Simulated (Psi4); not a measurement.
# C3H3 (SMILES [C]1=CC1) at UMP2/cc-pwCVQZ (density fitting, density fitting for correlation, sweep point 8)

Aim: the vertical ionisation energy of C3H3 at UMP2/cc-pwCVQZ (density fitting, density fitting for correlation, sweep point 8), from 2 runs. 

The results are computed with Psi4 1.11.

## (1) The system as given

The species is C3H3 (6 atoms), meant as a doublet with charge 0. As SMILES, `[C]1=CC1`. Geometry: relaxed at GFN2-xTB.

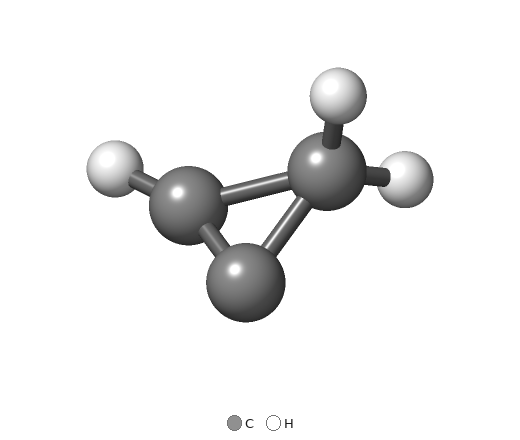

The structure, seen from a chosen angle (carbon grey, hydrogen white).

## (2) A single-point energy at UMP2/cc-pwCVQZ (density fitting, density fitting for correlation, sweep point 8)

The input, job.in:

```
memory 1600 mb

molecule geom {
  0 2
  C      1.32167445    -1.66605814     0.70059706
  C     -0.69494678    -1.48405862    -0.63239685
  C      0.52691234     1.00947280     0.46594977
  H     -2.25512357    -2.07461693    -1.74321566
  H     -0.40508169     1.94870448     2.02778952
  H      1.50658415     2.26655641    -0.81870495
  units bohr
  symmetry c1
}

set basis cc-pwCVQZ
set reference uhf
set puream true
set scf_type df
set num_frozen_docc 0
set maxiter 100

result, w = energy('mp2', return_wfn=True)
```

Started as:

```bash
$ psi4 job.in job.out -n 1
```

job.out:

```text
[...]
  Running in c1 symmetry.
[...]
  Nuclear repulsion =   57.503772292361077
[...]
  Multiplicity = 2
[...]
  Nalpha       = 11
  Nbeta        = 10
[...]
    Number of basis functions: 342
[...]
   @DF-UHF iter   1:  -115.15457265087591   -6.01691e-01   9.97050e-04 DIIS/ADIIS
[...]
   @DF-UHF iter  18:  -115.22375452768900   -2.25000e-10   7.17876e-09 DIIS
[...]
   @S^2 Observed:                9.222515914E-01
[...]
    Orbital Energies [Eh]
    ---------------------
    Alpha Occupied:
       1A    -11.274539     2A    -11.265868     3A    -11.248144
       4A     -1.174131     5A     -0.849391     6A     -0.758047
       7A     -0.619390     8A     -0.608993     9A     -0.523540
      10A     -0.385545    11A     -0.383809
    Alpha Virtual:
      12A      0.130479    13A      0.140566    14A      0.141997
      15A      0.172856    16A      0.184371    17A      0.222133
      18A      0.259744    19A      0.287416    20A      0.313415
      21A      0.330396    22A      0.349136    23A      0.418561
      24A      0.427082    25A      0.442423    26A      0.449761
[...]
  @DF-UHF Final Energy:  -115.22375452768900
   => Energetics <=
    Nuclear Repulsion Energy =             57.5037722923610772
    One-Electron Energy =                -267.9189348150457590
    Two-Electron Energy =                  95.1914079949956857
    Total Energy =                       -115.2237545276889961
  UHF NO Occupations:
  HONO-2 :    9  A 1.9923277
  HONO-1 :   10  A 1.9203765
[...]
 Multipole Moments:
 ------------------------------------------------------------------------------------
     Multipole            Electronic (a.u.)      Nuclear  (a.u.)        Total (a.u.)
 ------------------------------------------------------------------------------------
 L = 1.  Multiply by 2.5417464519 to convert [e a0] to [Debye]
 Dipole X            :          0.6446900           -1.0559214           -0.4112313
 Dipole Y            :         -1.7523635            1.9593376            0.2069741
 Dipole Z            :          0.2366667           -0.4889004           -0.2522337
 Magnitude           :                                                    0.5249488
[...]
```

It took 31 s on 1 thread of Intel Xeon Platinum 8259CL at 2.50GHz (Skylake/Cascade Lake), shared host; peak memory 0.92 GiB.

## (3) The singlet cation at the same level

The input, calc.inp:

```
memory 1.6 GB

molecule m {
  1 1
  C      1.32167445    -1.66605814     0.70059706
  C     -0.69494678    -1.48405862    -0.63239685
  C      0.52691234     1.00947280     0.46594977
  H     -2.25512357    -2.07461693    -1.74321566
  H     -0.40508169     1.94870448     2.02778952
  H      1.50658415     2.26655641    -0.81870495
  units au
  symmetry c1
}

set {
  basis cc-pwCVQZ
  puream true
  scf_type df
  num_frozen_docc 0
}

e_tot, wfn = energy("mp2", return_wfn=True)
```

Started as:

```bash
$ psi4 -n 1 calc.inp calc.out
```

calc.out:

```text
[...]
  Running in c1 symmetry.
[...]
  Nuclear repulsion =   57.503772292361077
[...]
  Multiplicity = 1
[...]
  Nalpha       = 10
  Nbeta        = 10
[...]
    Number of basis functions: 342
[...]
   @DF-RHF iter   1:  -114.78909521923032   -2.36214e-01   1.01156e-03 DIIS/ADIIS
[...]
   @DF-RHF iter  16:  -114.87710735473891   -1.83732e-10   5.72224e-09 DIIS
[...]
    Orbital Energies [Eh]
    ---------------------
    Doubly Occupied:
       1A    -11.608549     2A    -11.602106     3A    -11.570738
       4A     -1.474459     5A     -1.132222     6A     -1.031029
       7A     -0.915733     8A     -0.828701     9A     -0.796915
      10A     -0.666226
[...]
  @DF-RHF Final Energy:  -114.87710735473891
   => Energetics <=
    Nuclear Repulsion Energy =             57.5037722923610772
    One-Electron Energy =                -261.5084020310987398
    Two-Electron Energy =                  89.1275223839987518
    Total Energy =                       -114.8771073547389108
[...]
 Multipole Moments:
 ------------------------------------------------------------------------------------
     Multipole            Electronic (a.u.)      Nuclear  (a.u.)        Total (a.u.)
 ------------------------------------------------------------------------------------
 L = 1.  Multiply by 2.5417464519 to convert [e a0] to [Debye]
 Dipole X            :          0.6811125           -1.0559214           -0.3748089
 Dipole Y            :         -1.5936812            1.9593376            0.3656564
 Dipole Z            :          0.2796722           -0.4889004           -0.2092282
 Magnitude           :                                                    0.5638818
[...]
```

It took 21 s on 1 thread of Intel Xeon Platinum 8259CL at 2.50GHz (Skylake/Cascade Lake), shared host; peak memory 0.92 GiB.

## (4) Outcome

Level: UMP2/cc-pwCVQZ (density fitting, density fitting for correlation, sweep point 8).

| quantity | value |
| --- | --- |
| doublet C3H3: total energy | -115.85341 Eh |
| doublet C3H3: HOMO energy (Hartree–Fock orbitals) (highest over α and β) | -10.41 eV |
| doublet C3H3: LUMO energy (Hartree–Fock orbitals) (lowest over α and β) | 1.52 eV |
| doublet C3H3: correlation energy | -629.7 mEh |
| doublet C3H3: ⟨S²⟩ of the reference determinant | 0.922 |
| singlet cation: total energy | -115.51876 Eh |
| singlet cation: HOMO energy (Hartree–Fock orbitals) | -18.13 eV |
| singlet cation: LUMO energy (Hartree–Fock orbitals) | -7.96 eV |
| singlet cation: HOMO–LUMO gap (Hartree–Fock orbitals) | 10.17 eV |
| singlet cation: correlation energy | -641.7 mEh |
| vertical ionisation energy (to the singlet cation) | 9.106 eV |

What this shows: The vertical ionisation energy comes to 9.11 eV (210 kcal/mol). Only the singlet of the ionised species was computed; a triplet could lie lower. ⟨S²⟩ (doublet C3H3) is 0.92 where a pure doublet has 0.75: the reference is spin-contaminated.
